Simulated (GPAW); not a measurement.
**Magnetic state of Co2 Re5 Co2 0001 from several starts**

Wanted: the moments of Co2 Re5 Co2 0001 and the energy of each order that was tried.

Main program and level: GPAW 26.7.0; PBE; plane waves with GPAW's PAW setups, scalar-relativistic.

## Step 1: Starting point

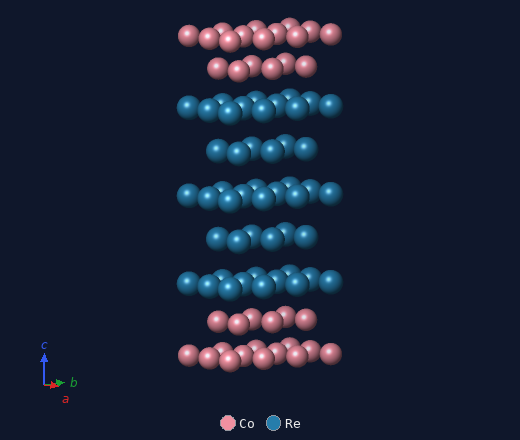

Start, viewed from the side, with the c axis up; cobalt pink, rhenium blue. 2×3×1 cells are drawn. Some periodic images of atoms are drawn too.

The cell holds 9 atoms: 4 Co and 5 Re. Its edges and angles: a = 2.761 Å, b = 2.761 Å, c = 28.177 Å, α = 90.0°, β = 90.0°, γ = 120.0°. ideal sites on the substrate's mesh, layer spacings from atomic volumes, unrelaxed, 12 A of vacuum. Vacuum lies along c.

## Step 2: Run 1 (ferro ++++)

The parallel start comes first: it fits the smallest cell, keeps the most symmetry and shows whether parallel moments form.

order1.py

```python
import json
import numpy as np
from ase import Atoms
from ase.parallel import paropen, parprint
from gpaw import GPAW

atoms = Atoms(['Co', 'Co', 'Re', 'Re', 'Re', 'Re', 'Re', 'Co', 'Co'],
    cell=[[2.761, 0.0, 0.0],
         [-1.3805, 2.391096, 0.0],
         [0.0, 0.0, 28.177366]],
    scaled_positions=[[0.0, 0.0, 0.212937],
         [0.333333, 0.666667, 0.272607],
         [0.0, 0.0, 0.341954],
         [0.333333, 0.666667, 0.420977],
         [0.0, 0.0, 0.5],
         [0.333333, 0.666667, 0.579023],
         [0.0, 0.0, 0.658046],
         [0.333333, 0.666667, 0.727393],
         [0.0, 0.0, 0.787063]],
    pbc=True,
    magmoms=[1.8, 1.8, 0.0, 0.0, 0.0, 0.0, 0.0, 1.8, 1.8])
atoms.calc = GPAW(mode={'name': 'pw', 'ecut': 450},
    xc='PBE',
    kpts={'size': (20, 20, 1), 'gamma': True},
    occupations={'name': 'fermi-dirac', 'width': 0.05},
    convergence={'density': 1e-05, 'energy': 1e-05},
    maxiter=200,
    mixer={'name': 'pulay', 'beta': 0.03, 'nmaxold': 8, 'weight': 100},
    symmetry={'tolerance': 1e-4},
    txt='order1.txt')
e = atoms.get_potential_energy(force_consistent=True)
res = {'free_energy': e, 'energy_sigma0': atoms.get_potential_energy(), 'fermi_energy': atoms.calc.get_fermi_level()}
res['moments'] = atoms.get_magnetic_moments().tolist()
res['total'] = atoms.get_magnetic_moment()
parprint('site moments (muB):', np.round(res['moments'], 3))
parprint(f"total moment: {res['total']:.3f} muB")
parprint(f'free energy: {e:.6f} eV')
atoms.calc.write('order1.gpw')
with paropen('results.json', 'w') as f:
    json.dump(res, f)
```

The run is started by

```bash
> OMP_NUM_THREADS=1 mpirun -n 4 gpaw python order1.py > order1.log
```

Numbers of over 12 decimals in the logs are rounded to 6 here.

What it wrote:

```text
site moments (muB): [ 1.876  1.336 -0.071  0.016 -0.033  0.016 -0.071  1.336  1.876]
total moment: 6.194 muB
free energy: -87.730837 eV

--- order1.txt ---
Input parameters:
  mode=PW(ecut=450),
  convergence={'density': 1e-05, 'energy': 1e-05},
  kpts=MonkhorstPack(size=(20, 20, 1), gamma=True),
  maxiter=200,
  mixer=Pulay(name='pulay', nmaxold=8, beta=0.03, weight=100, sigma=0.015, g_ss=None),
  occupations=Occupations(name='fermi-dirac', width=0.05),
  symmetry=Symmetry(tolerance=0.0001),
  xc=XC(name='PBE')

Diagonalizing LCAO Hamiltonian
Converting LCAO to pw mode

       Co

        Co

       Re

        Re

       Re

        Re

       Re

        Co

       Co

Atoms  # Å, Bohr magnetons
|   | symbol |         x |        y |         z |    initial magnetic moments |
|---|--------|-----------|----------|-----------|-----------------------------|
| 0 |     Co |  0.000000 | 0.000000 |  6.000004 | ( 0.0000,  0.0000,  1.8000) |
| 1 |     Co | -0.000001 | 1.594065 |  7.681347 | ( 0.0000,  0.0000,  1.8000) |
| 2 |     Re |  0.000000 | 0.000000 |  9.635363 | ( 0.0000,  0.0000,  0.0000) |
| 3 |     Re | -0.000001 | 1.594065 | 11.862023 | ( 0.0000,  0.0000,  0.0000) |
| 4 |     Re |  0.000000 | 0.000000 | 14.088683 | ( 0.0000,  0.0000,  0.0000) |
| 5 |     Re | -0.000001 | 1.594065 | 16.315343 | ( 0.0000,  0.0000,  0.0000) |
| 6 |     Re |  0.000000 | 0.000000 | 18.542003 | ( 0.0000,  0.0000,  0.0000) |
| 7 |     Co | -0.000001 | 1.594065 | 20.496019 | ( 0.0000,  0.0000,  1.8000) |
| 8 |     Co |  0.000000 | 0.000000 | 22.177362 | ( 0.0000,  0.0000,  1.8000) |

Unit cell  # Å
| periodic |         x |        y |         z |   lengths |     angles |
|----------|-----------|----------|-----------|-----------|------------|
|      yes |  2.761000 | 0.000000 |  0.000000 |  2.761000 |  90.000000 |
|      yes | -1.380500 | 2.391096 |  0.000000 |  2.761000 |  90.000000 |
|      yes |  0.000000 | 0.000000 | 28.177366 | 28.177366 | 120.000001 |

Number of symmetries: 12

BZ-sampling:
  Number of BZ points: 400
  Number of IBZ points: 44

  Monkhorst-Pack size: [20, 20, 1]
  Monkhorst-Pack shift: [0.025, 0.025, 0.0]

K-points  # in reciprocal-cell coordinates
|     |                                coordinates |     weight |
|-----|--------------------------------------------|------------|
|   0 | ( -0.00000000,  -0.00000000,   0.00000000) | 0.00250000 |
|   1 | (  0.05000000,  -0.00000000,   0.00000000) | 0.01500000 |
|   2 | (  0.10000000,  -0.05000000,   0.00000000) | 0.01500000 |
|   3 | (  0.10000000,  -0.00000000,   0.00000000) | 0.01500000 |
|   4 | (  0.15000000,  -0.05000000,   0.00000000) | 0.03000000 |
|   5 | (  0.15000000,  -0.00000000,   0.00000000) | 0.01500000 |
|   6 | (  0.20000000,  -0.10000000,   0.00000000) | 0.01500000 |
|   7 | (  0.20000000,  -0.05000000,   0.00000000) | 0.03000000 |
|   8 | (  0.20000000,  -0.00000000,   0.00000000) | 0.01500000 |
|   9 | (  0.25000000,  -0.10000000,   0.00000000) | 0.03000000 |
| ... |                                            |            |
|  43 | (  0.50000000,   0.50000000,   0.00000000) | 0.00750000 |

Plane wave coefficients: 4060
Cutoff: 450.000000 eV

Spin-components: 2 (collinear spins)
Bands:           69
Projectors:      54
Spin-degeneracy: 1
Datatype:        complex128

Parallelization:
  kpt:    4
  domain: 1
  band:   1

Density:
  Valence electrons: 101.0
  Components: 2
  Grid points: [ 14  14 140]
  Charge: 0.0  # |e|

Potential:
  Grid points: [ 14  14 140]

species:
  Co:
    name:    Cobalt
    Z:       27.0
    valence: 9
    core:    18
    charge:  0.0  # [|e|]
    compensation charges:
      type: gauss
      rc: 0.32  # [Å]
      lmax: 2
    cutoffs:
      filter: 1.87  # [Å]
      core: 2.55  # [Å]
    projectors
    | kind |    occ | energy [eV] | rcut [Å] |
    |------|--------|-------------|----------|
    |   4s |  2.000 |      -5.469 |    1.005 |
    |   4p |  0.000 |      -1.277 |    1.058 |
    |   3d |  7.000 |      -8.205 |    1.005 |
    |    s |        |      21.742 |    1.005 |
    |    p |        |      25.934 |    1.058 |
    |    d |        |      19.007 |    1.005 |

    Using partial waves for Co as LCAO basis

  Re:
    name:    Rhenium
    Z:       75.0
    valence: 13
    core:    62
    charge:  0.0  # [|e|]
    compensation charges:
      type: gauss
      rc: 0.42  # [Å]
      lmax: 2
    cutoffs:
      filter: 2.40  # [Å]
      core: 2.76  # [Å]
    projectors
    | kind |    occ | energy [eV] | rcut [Å] |
    |------|--------|-------------|----------|
    |   6s |  2.000 |      -5.924 |    1.376 |
    |   5p |  6.000 |     -47.045 |    1.376 |
    |   6p |  0.000 |      -1.325 |    1.376 |
    |   5d |  5.000 |      -5.383 |    1.307 |
    |    s |        |      21.287 |    1.376 |
    |    d |        |      21.828 |    1.307 |

    Using partial waves for Re as LCAO basis

Reference energy: -2420048.617202  # eV

eigensolver:
  PPCG
  Converge bands: occupied
  niter=2

density mixing:
  Pulay-Mixer
  Linear mixing parameters: 0.03
  Old densities: 8
  Fourier metric: weight=100, sigma=0.015

occupation numbers:
  Fermi-Dirac:
    width: 0.0500  # eV

poisson solver:
  ecut: 3600.000000  # eV

xc functional:
  name: PBE with 2 nearest neighbor stencil

convergence criteria:
- Maximum integral of absolute [dens]ity change: 1e-05 electrons / valence electron
- Maximum [total energy] change in last 3 cyles: 1e-05 eV / valence electron
- Maximum integral of absolute [eigenst]ate change: 4e-08 eV^2 / valence electron
maximum number of iterations: 200

SCF iterations
|iter     |      energy | eigst |  dens |  magmom |
|---------|-------------|-------|-------|---------|
|iter:   1|       0s |  -94.543618 | +0.34 |       |  +7.2084|
|iter:   2|      12s | -147.792492 | +0.02 | -0.73 |  +7.0515|
|iter:   3|      24s |  -89.416663 | -0.59 | -0.46 |  +7.0186|
|iter:   4|      36s |  -89.103437 | -1.92 | -1.12 |  +7.0000|
|iter:   5|      48s |  -88.597247 | -2.03 | -1.14 |  +6.9185|
|iter:   6|      60s |  -88.161590 | -1.55 | -1.18 |  +6.7297|
|iter:   7|      72s |  -87.764129 | -1.87 | -1.29 |  +6.6161|
|iter:   8|      84s |  -87.790447 | -2.81 | -1.37 |  +6.6125|
|iter:   9|      96s |  -87.521855 | -1.99 | -1.36 |  +6.4797|
|iter:  10|     108s |  -87.536862 | -2.81 | -1.63 |  +6.4199|
[... 27 iterations left out ...]
|iter:  38|     434s |  -87.691069c| -7.56c| -4.32 |  +6.1934|
|iter:  39|     439s |  -87.691070c| -7.72c| -4.45 |  +6.1936|
|iter:  40|     445s |  -87.691071c| -7.72c| -4.50 |  +6.1937|
|iter:  41|     451s |  -87.691071c| -7.96c| -4.58 |  +6.1937|
|iter:  42|     456s |  -87.691071c| -8.20c| -4.60 |  +6.1937|
|iter:  43|     462s |  -87.691071c| -8.26c| -4.61 |  +6.1937|
|iter:  44|     467s |  -87.691072c| -8.07c| -4.65 |  +6.1937|
|iter:  45|     473s |  -87.691072c| -8.29c| -4.75 |  +6.1937|
|iter:  46|     478s |  -87.691073c| -8.05c| -4.81 |  +6.1938|
|iter:  47|     484s |  -87.691073c| -8.24c| -5.02c|  +6.1937|

Converged in 47 steps
Energy contributions relative to reference atoms: (reference = -2420048.617202)

Energy contributions:
  Kinetic:          58.071389
  Coulomb:         -59.644867
  Zero:              1.209657
  External:          0.000000
  Xc:              -87.287488
  Entropy:          -0.079527
  Spinorbit:         0.000000
  ----------------------------
  Free energy:     -87.730837
  Extrapolated:    -87.691073

dipole moment: (-33.003087, -31.039513, -0.000052)  # |e|*Ang

Total magnetic moment: (0.000000, 0.000000, 6.193746)

Local magnetic moments
|        x |        y |         z |
|----------|----------|-----------|
| 0.000000 | 0.000000 |  1.875801 |  # Co   0
| 0.000000 | 0.000000 |  1.336500 |  # Co   1
| 0.000000 | 0.000000 | -0.071161 |  # Re   2
| 0.000000 | 0.000000 |  0.016341 |  # Re   3
| 0.000000 | 0.000000 | -0.033110 |  # Re   4
| 0.000000 | 0.000000 |  0.016341 |  # Re   5
| 0.000000 | 0.000000 | -0.071161 |  # Re   6
| 0.000000 | 0.000000 |  1.336500 |  # Co   7
| 0.000000 | 0.000000 |  1.875801 |  # Co   8

Fermi level: 6.627
Eigenvalues  # (at kpt = [-0.000, -0.000, 0.000])
| band index |      eig [eV] | occ [0-1] |      eig [eV] | occ [0-1] |
|------------|---------------|-----------|---------------|-----------|
|          0 |       -35.688 |     1.000 |       -35.702 |     1.000 |
|        ... |               |           |               |           |
|         48 |         5.199 |     1.000 |         6.516 |     0.902 |
|         49 |         5.240 |     1.000 |         6.537 |     0.856 |
|         50 |         5.240 |     1.000 |         6.551 |     0.820 |
|         51 |         5.634 |     1.000 |         6.551 |     0.820 |
|         52 |         5.634 |     1.000 |         6.619 |     0.539 |
|         53 |         6.017 |     1.000 |         6.619 |     0.539 |
|         54 |         6.017 |     1.000 |         7.253 |     0.000 |
|         55 |         6.093 |     1.000 |         7.253 |     0.000 |
|         56 |         6.094 |     1.000 |         7.430 |     0.000 |
|         57 |         6.277 |     0.999 |         7.430 |     0.000 |
|         58 |         7.318 |     0.000 |         7.605 |     0.000 |
|         59 |         7.318 |     0.000 |         7.605 |     0.000 |
|         60 |         7.865 |     0.000 |         8.026 |     0.000 |
|         61 |         8.040 |     0.000 |         8.182 |     0.000 |
|         62 |         8.190 |     0.000 |         8.314 |     0.000 |
|         63 |         8.190 |     0.000 |         8.314 |     0.000 |
|        ... |               |           |               |           |
|         68 |         9.971 |     0.000 |         9.967 |     0.000 |

No gap
No difference between direct/indirect transitions
```

It took 8.4 min on 4 MPI ranks of Arm Neoverse V1, shared host; peak memory 1.3 GiB.

Spin moment in the augmentation sphere by atom:

```csv
atom,spin moment in the augmentation sphere (μB)
Co1,1.88
Co2,1.34
Re3,-0.07
Re4,0.02
Re5,-0.03
Re6,0.02
Re7,-0.07
Co8,1.34
Co9,1.88
```

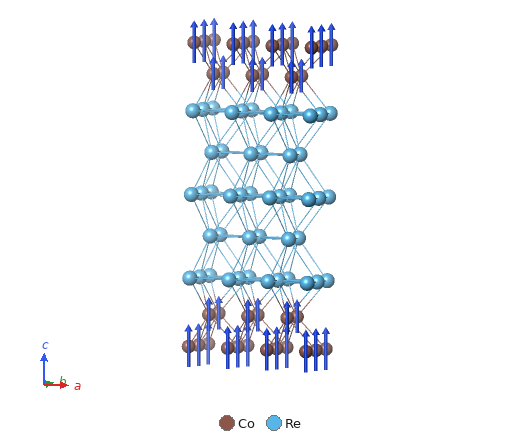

Spin moment in the augmentation sphere as arrows, the longest 1.88 μB. Up and down stand for the sign. Arrows give size and sign along the axis of quantisation, drawn up and down the page. Bonds to atoms that aren't drawn are left out. 3×2×1 cells are drawn. Some periodic images of atoms are drawn too.

Numbers from this step:

```yaml
magnetization: 6.194 μB
final_state: ferromagnetic
```

After 47 cycles the largest moment stands at 1.88 μB.

(Continued in part 2 of 2.)

[Logs and program files are shortened in this print: banners, set-up blocks, solver, clock and traceback lines can be left out without a mark of their own.]

[Logs are printed without paths, hosts, clocks, repeated set-up lines and the standing remarks that a program may print on its own settings, such as how far it seeks lower states.]

[Hosts, paths, dates, database ids (printed as entryN), source tags and the programs' standing remarks are cut or masked in the printed files.]

[Where a cell is said to come from a database of computed structures, the database is the Materials Project.]
